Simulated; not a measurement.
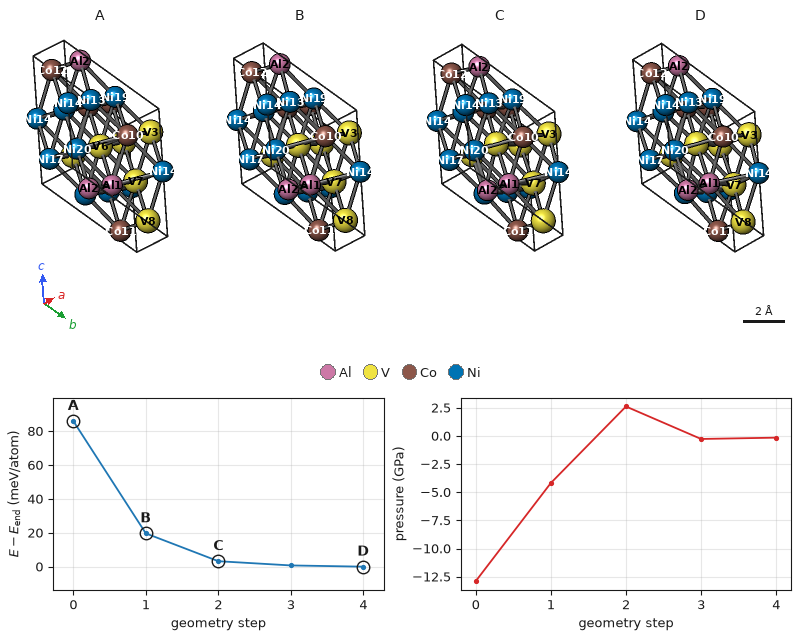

Frames of a relaxation of solid AlV3Co2Ni4 (a generated structure, set up in P1) (coarse preliminary run), marked on the history of the run. A ball-and-stick model of the cell of the calculation (origin shifted), seen from a free direction.

Case: elements placed on the fcc lattice with like neighbours.

All numbers below come from DFT PBEsol, scalar-relativistic, plane waves, PAW. Settings: plane-wave cutoff 420 eV; k-point mesh 3 × 3 × 2; occupations gaussian; smearing width 0.1 eV; mesh shifted by (0, 0, 0.5); collinear spin; cell and atoms relaxed; force threshold 0.04 eV/Å; at most 50 steps.

### What happens along the run?

The run was cut off at its time limit before the relaxation converged, so the last structure is only a point on the way. The energy falls by 85.9 meV per atom in 4 geometry steps. The largest force component goes from 1.4 to 0.081 eV/Å. Pressure: −12.90 GPa at the start and −0.15 GPa at the end. A V atom moves most relative to the cell: 0.22 Å roughly along [−1 −1 3]. By element the largest moves are V 0.22 Å, Al 0.12 Å, Ni 0.09 Å, Co 0.08 Å. The volume changes by −7.3 %, with a 6.844 → 6.706 Å (−2.0 %), b 6.844 → 6.770 Å (−1.1 %), c 6.844 → 6.635 Å (−3.0 %), α 106.6° → 107.0°, β 106.6° → 106.0°, γ 115.4° → 116.6°. Near-neighbour distances that change, for instance: V–V 2.536 → 2.816 Å, V–V 2.604 → 2.881 Å, Ni–V 2.623 → 2.375 Å, Co–V 2.619 → 2.373 Å. The space group stays P1 (No. 1). From step 0 to 1: a V atom moves most (0.09 Å), volume −5.5 %, energy −66.3 meV per atom. From step 1 to 2: a V atom moves most (0.12 Å), volume −3.2 %, energy −16.4 meV per atom. From step 2 to 4: a V atom moves most (0.06 Å), volume +1.3 %, energy −3.2 meV per atom.

```
step  E − E(0), meV/atom  largest force component, eV/Å  pressure, GPa  volume, Å³/atom
   0                0.00                         1.4001         -12.90           12.240
   1              -66.31                         0.7965          -4.18           11.567
   2              -82.72                         0.3227           2.61           11.199
   3              -85.21                         0.3833          -0.27           11.348
   4              -85.95                         0.0811          -0.15           11.341
```

Limits of the set-up: the k-point mesh is coarse for a cell with partly filled bands.

Timing: the PBEsol cell relaxation behind this (20 atoms in its input) was stopped at its time limit after 5.5 min of wall time on 4 threads of Intel Xeon 6975P-C (Granite Rapids), with a peak memory of 1.7 GiB. The command was `dft run input.yaml --threads 4 --pin off --max-ram 9216MiB --backend cpu --events-out ev --progress --plain --runs-dir out`. The host was shared with other jobs. The program was a development build.
